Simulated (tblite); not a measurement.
Geometry relaxation, with input and output: C2H5AlO2 (part 1 of 2)

C2H5AlO2, computed with GFN2-xTB geometry optimisation, gas phase (tblite 0.8.0).

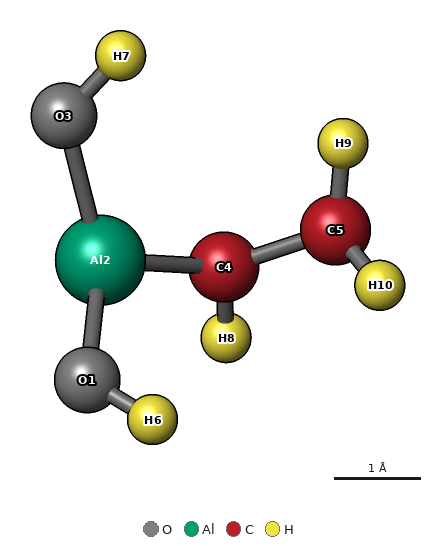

Fig. 1: The input geometry (ball-and-stick view, seen at a tilt; atoms are numbered from 1 in the order of the input). Sticks mark near contacts.

**Input file**
```
{"job": {"kind": "relax", "xc": "GFN2-xTB", "basis": "xTB"}, "charge": 0, "multiplicity": 1}
O      0.005558    -2.760634     0.795583
Al    -0.533914    -1.341194    -0.290010
O     -2.327616    -0.829496    -0.061312
C      0.732515     0.056849    -0.605784
C      0.861468     1.058767     0.453424
H      0.581244    -2.674168     1.597331
H     -2.636343    -0.019765     0.432978
H      1.630278    -0.213799    -1.061437
H      0.021446     1.660229     0.630270
H      1.395658     0.801343     1.284465
```

The first line tells a small driver script what to run in tblite; the rest is the geometry in Å.

Run on 1 CPU thread, shared host.

Command:
```bash
OMP_NUM_THREADS=1 python <driver script> task.json out
```

**Output**
```
step      E/eV     max force
  0    -434.81383    5.512
  1    -435.64246    2.808
  2    -436.17776    2.361
  3    -436.52208    3.577
  4    -436.71025    1.838
  5    -436.96774    1.588
  6    -437.16447    2.427
  7    -437.25633    1.368
  8    -437.36043    1.105
  9    -437.40524    0.935
 10    -437.52524    1.025
 11    -437.60270    0.679
 12    -437.64589    0.581
 13    -437.69038    0.641
 14    -437.73756    0.813
 15    -437.78229    0.838
 16    -437.82082    0.692
 17    -437.84966    0.659
 18    -437.87478    0.575
 19    -437.90481    0.704
 20    -437.94350    0.835
 21    -437.98108    0.692
 22    -438.03949    0.735
 23    -438.09086    0.746
 24    -438.07320    2.272
 25    -438.12553    0.395
 26    -438.13597    0.375
 27    -438.14335    0.245
 28    -438.16507    0.449
 29    -438.17564    0.538
 30    -438.19050    0.377
 31    -438.19691    0.200
 32    -438.20323    0.191
 33    -438.20906    0.258
 34    -438.21705    0.306
 35    -438.22421    0.221
 36    -438.22849    0.161
 37    -438.23067    0.138
 38    -438.23243    0.140
 39    -438.23439    0.097
 40    -438.23605    0.099
 41    -438.23732    0.121
 42    -438.23950    0.145
 43    -438.24282    0.171
 44    -438.24643    0.168
 45    -438.24882    0.129
 46    -438.24997    0.114
 47    -438.25094    0.096
 48    -438.25236    0.105
 49    -438.25503    0.112
 50    -438.25601    0.125
 51    -438.25797    0.145
 52    -438.25985    0.125
 53    -438.26262    0.153
 54    -438.26613    0.172
 55    -438.26927    0.296
 56    -438.27490    0.273
 57    -438.27797    0.196
 58    -438.28179    0.145
 59    -438.28376    0.330
 60    -438.28550    0.169
 61    -438.28783    0.133
 62    -438.29036    0.119
 63    -438.29370    0.187
 64    -438.29976    0.259
 65    -438.30687    0.286
 66    -438.31285    0.273
 67    -438.31617    0.289
 68    -438.31930    0.251
 69    -438.32225    0.181
 70    -438.33007    0.168
 71    -438.33228    0.339
 72    -438.33690    0.159
 73    -438.33824    0.150
 74    -438.33916    0.097
 75    -438.33967    0.076
 76    -438.33995    0.045
 77    -438.34015    0.040
 78    -438.34047    0.043
 79    -438.34103    0.055
 80    -438.34149    0.044
 81    -438.34180    0.031
 82    -438.34192    0.052
 83    -438.34199    0.035
 84    -438.34205    0.021
 85    -438.34210    0.019
 86    -438.34214    0.034
 87    -438.34220    0.040
 88    -438.34228    0.039
 89    -438.34242    0.052
 90    -438.34263    0.049
 91    -438.34291    0.035
 92    -438.34316    0.033
 93    -438.34334    0.040
 94    -438.34346    0.040
 95    -438.34355    0.031
 96    -438.34363    0.024
 97    -438.34367    0.014
 98    -438.34369    0.020
 99    -438.34371    0.029
100    -438.34375    0.038
101    -438.34380    0.039
102    -438.34385    0.026
103    -438.34388    0.011
104    -438.34389    0.005
```

**Trajectory as extended XYZ (Å, eV, eV/Å), 27 frames, from step=0 to step=104**
```
10
Properties=species:S:1:pos:R:3:forces:R:3 step=0 energy=-434.81383
O     0.0056   -2.7606    0.7956    0.2900   2.1850  -0.5870
Al   -0.5339   -1.3412   -0.2900   -3.1010  -0.5900   2.6200
O    -2.3276   -0.8295   -0.0613    1.9770   0.5280   0.5030
C     0.7325    0.0568   -0.6058   -0.1480   3.4560   2.1540
C     0.8615    1.0588    0.4534   -1.8240  -3.5280  -3.8220
H     0.5812   -2.6742    1.5973   -0.9210  -0.2580  -1.4130
H    -2.6363   -0.0198    0.4330    0.6250  -1.6410  -1.0980
H     1.6303   -0.2138   -1.0614    1.8460  -1.0610   0.1390
H     0.0214    1.6602    0.6303   -1.2290   0.3800   0.4250
H     1.3957    0.8013    1.2845    2.4850   0.5290   1.0790
10
Properties=species:S:1:pos:R:3:forces:R:3 step=4 energy=-436.71025
O     0.0035   -2.5885    0.7258    0.1030   0.0380  -0.0280
Al   -0.6671   -1.3386   -0.1264    1.0650   1.4520  -0.3660
O    -2.2110   -0.8210   -0.0359   -0.1310  -0.8370  -0.3310
C     0.7360    0.1065   -0.6306   -0.2290  -0.3320   0.4560
C     0.7634    0.9296    0.4561   -0.1880  -0.7910   0.0340
H     0.5291   -2.6959    1.5085    0.0220  -0.2780  -0.1440
H    -2.6186   -0.1001    0.3729   -0.8140   0.8910   0.3440
H     1.7001   -0.2874   -0.9903   -0.0650  -0.3130   0.7740
H    -0.0414    1.6357    0.6579   -0.1450  -0.6880   0.2310
H     1.5363    0.8978    1.2375    0.3840   0.8570  -0.9700
10
Properties=species:S:1:pos:R:3:forces:R:3 step=8 energy=-437.36043
O     0.0212   -2.4868    0.6773    0.1160   0.1180   0.1750
Al   -0.6360   -1.1621   -0.0813    0.7530  -0.4020  -0.0160
O    -2.2248   -0.8405   -0.0161   -0.9590   0.4830   0.2600
C     0.7635    0.0760   -0.6160   -0.2200  -0.2320   0.4060
C     0.7335    0.8231    0.5094    0.1190   0.5920  -0.5610
H     0.5112   -2.7686    1.4435   -0.1300  -0.1660  -0.3480
H    -2.6955   -0.0956    0.3356   -0.2670  -0.1490  -0.2280
H     1.7214   -0.3747   -0.8278    0.3910  -0.1310  -0.0300
H    -0.1016    1.4853    0.7180   -0.0850  -0.4590   0.2400
H     1.6375    1.0820    1.0330    0.2820   0.3460   0.1010
10
Properties=species:S:1:pos:R:3:forces:R:3 step=12 energy=-437.64589
O     0.0520   -2.4152    0.6746   -0.1350  -0.0900  -0.0020
Al   -0.6688   -1.1374   -0.0587   -0.3270  -0.1890  -0.1680
O    -2.2941   -0.8106    0.0371    0.3610   0.0760   0.0600
C     0.8295    0.0096   -0.5254    0.0750  -0.1590   0.3990
C     0.8057    0.9325    0.4423   -0.1670  -0.4180   0.0910
H     0.4954   -2.8840    1.3559    0.1150  -0.3950   0.1410
H    -2.8481   -0.0837    0.2714   -0.3240   0.0410  -0.1130
H     1.7968   -0.4413   -0.7331    0.0030   0.2610  -0.3340
H    -0.1554    1.2749    0.8209    0.4430   0.3640  -0.0950
H     1.7171    1.2933    0.8903   -0.0440   0.5090   0.0190
10
Properties=species:S:1:pos:R:3:forces:R:3 step=16 energy=-437.82082
O     0.0425   -2.4478    0.7126   -0.1880  -0.1600  -0.0180
Al   -0.7162   -1.2164   -0.0843    0.4650   0.0030   0.3850
O    -2.2871   -0.7400    0.0778    0.0100   0.1560  -0.0630
C     0.8665   -0.0663   -0.4100    0.0030   0.0930  -0.2470
C     0.8427    0.9396    0.4492    0.4420   0.3090   0.4330
H     0.4956   -3.0056    1.3263   -0.1180  -0.1780  -0.0910
H    -2.9702   -0.0956    0.2109   -0.0220  -0.1840  -0.1230
H     1.8278   -0.3962   -0.7990   -0.1510  -0.0390   0.0760
H    -0.0855    1.2941    0.8451   -0.2930   0.1340   0.1460
H     1.7141    1.4725    0.8468   -0.1480  -0.1340  -0.4980
10
Properties=species:S:1:pos:R:3:forces:R:3 step=20 energy=-437.94350
O     0.0081   -2.5011    0.7338   -0.1650  -0.1930  -0.0250
Al   -0.6829   -1.2009    0.0155   -0.1900   0.2940   0.1380
O    -2.2534   -0.6622    0.0931    0.0150   0.1300  -0.0680
C     0.8964   -0.0576   -0.3360    0.0300  -0.0370   0.0890
C     0.8892    0.9681    0.5125   -0.4130  -0.0080  -0.7260
H     0.4492   -3.1493    1.2507    0.0150  -0.3540   0.1070
H    -3.0685   -0.1613    0.1242    0.4510  -0.3440  -0.0650
H     1.8350   -0.4032   -0.7813   -0.2660   0.2290   0.1410
H    -0.0671    1.2792    0.9093    0.2440   0.1600   0.2010
H     1.7243    1.6265    0.6537    0.2790   0.1220   0.2070
10
Properties=species:S:1:pos:R:3:forces:R:3 step=24 energy=-438.07320
O    -0.1139   -2.6817    0.7848   -0.3260   0.5070  -0.1640
Al   -0.6388   -1.2133    0.2166   -0.0350  -0.1790  -0.2740
O    -2.1526   -0.5487    0.0634    2.1270  -0.7660   0.2260
C     0.8819   -0.0223   -0.2531   -0.5460  -0.6920  -0.1110
C     0.8795    1.0989    0.4326    0.4810   0.4930   0.4860
H     0.3634   -3.3875    1.1802    0.0510  -0.2960   0.0870
H    -3.0385   -0.3320    0.0175   -1.7920   0.4750  -0.0760
H     1.7628   -0.3164   -0.8013    0.1630  -0.0030  -0.0350
H     0.0415    1.4064    1.0216   -0.3100   0.1340   0.0580
H     1.7448    1.7348    0.5133    0.1860   0.3270  -0.1980
10
Properties=species:S:1:pos:R:3:forces:R:3 step=28 energy=-438.16507
O    -0.1629   -2.7150    0.8001   -0.0070  -0.0540   0.0320
Al   -0.6139   -1.2318    0.2441   -0.0770  -0.1060  -0.1610
O    -2.1033   -0.5510    0.0753   -0.0590  -0.2060   0.0470
C     0.8613   -0.0206   -0.2085    0.2730   0.2990   0.1960
C     0.9114    1.1298    0.4572   -0.2280   0.0080   0.0190
H     0.3099   -3.4602    1.1401   -0.1060  -0.0250  -0.0310
H    -3.0293   -0.3841   -0.0181   -0.0210   0.0550   0.0420
H     1.7368   -0.2951   -0.7898   -0.0190  -0.0540   0.0250
H     0.0673    1.4603    1.0522    0.1760   0.0040  -0.0770
H     1.7529    1.8059    0.4229    0.0670   0.0790  -0.0920
10
Properties=species:S:1:pos:R:3:forces:R:3 step=32 energy=-438.20323
O    -0.2299   -2.7781    0.8171    0.0310   0.0660  -0.1370
Al   -0.5870   -1.2683    0.2521    0.0340   0.0840   0.1490
O    -2.0806   -0.5962    0.0917    0.0060  -0.1850  -0.0490
C     0.8804    0.0154   -0.1209   -0.0330  -0.1630  -0.0400
C     0.9336    1.2059    0.4580    0.0270   0.0270  -0.0660
H     0.2255   -3.5582    1.0947   -0.0580  -0.0370   0.0060
H    -3.0003   -0.4387   -0.0488   -0.1160   0.0690   0.0430
H     1.7000   -0.2707   -0.7684    0.1820  -0.0240   0.0010
H     0.1295    1.5329    1.0933    0.0390   0.1670   0.0770
H     1.7591    1.8942    0.3068   -0.1110  -0.0060   0.0160
10
Properties=species:S:1:pos:R:3:forces:R:3 step=36 energy=-438.22849
O    -0.2291   -2.7772    0.7814    0.1000  -0.0470  -0.0450
Al   -0.5734   -1.2511    0.2667   -0.0720  -0.0860   0.1070
O    -2.1098   -0.6916    0.0963   -0.0430   0.0100  -0.0380
C     0.9102    0.0135   -0.0873   -0.0810   0.0480   0.0010
C     0.9349    1.2305    0.4429    0.1310   0.0430   0.0480
H     0.1633   -3.5863    1.0731   -0.0540   0.0040  -0.0210
H    -3.0090   -0.4319   -0.0386    0.0300   0.0110   0.0350
H     1.7363   -0.2842   -0.7303    0.0010   0.0760   0.0690
H     0.1668    1.5833    1.1174    0.0060  -0.0230  -0.1590
H     1.7401    1.9330    0.2538   -0.0190  -0.0370   0.0020
10
Properties=species:S:1:pos:R:3:forces:R:3 step=40 energy=-438.23605
O    -0.2182   -2.7896    0.7635    0.0750  -0.0270   0.0030
Al   -0.5767   -1.2551    0.2957    0.0230   0.0430  -0.0600
O    -2.1154   -0.7124    0.0922    0.0070   0.0150   0.0210
C     0.9063    0.0220   -0.0725    0.0090   0.0080   0.0610
C     0.9505    1.2434    0.4453   -0.0840  -0.0220  -0.0390
H     0.1336   -3.6133    1.0615   -0.0130  -0.0520  -0.0090
H    -3.0095   -0.4362   -0.0360   -0.0130   0.0210   0.0190
H     1.7398   -0.2728   -0.7057   -0.0250  -0.0430   0.0030
H     0.1778    1.6043    1.1029   -0.0640   0.0730  -0.0150
H     1.7421    1.9479    0.2285    0.0850  -0.0170   0.0160
10
Properties=species:S:1:pos:R:3:forces:R:3 step=44 energy=-438.24643
O    -0.1395   -2.7789    0.7179    0.0090   0.0080   0.0320
Al   -0.5872   -1.2568    0.2733    0.0360  -0.0860   0.0130
O    -2.1515   -0.7706    0.0983    0.0350   0.0510   0.0510
C     0.9039    0.0203   -0.0522   -0.0990   0.0010  -0.0900
C     0.9430    1.2528    0.4325    0.0430   0.1230   0.0480
H     0.1009   -3.6270    1.0617   -0.0230   0.0420  -0.0820
H    -3.0132   -0.3919    0.0092    0.0290  -0.0220  -0.0080
H     1.7497   -0.2847   -0.6580    0.0800  -0.1470   0.0170
H     0.1488    1.6495    1.0418   -0.0520   0.0700   0.0160
H     1.7754    1.9255    0.2510   -0.0570  -0.0400   0.0040
```

Run time: the GFN2-xTB geometry optimisation behind this (10 atoms in its input) took 0.84 s of wall time on one thread of Intel Xeon Platinum 8488C. The machine was shared with other jobs.
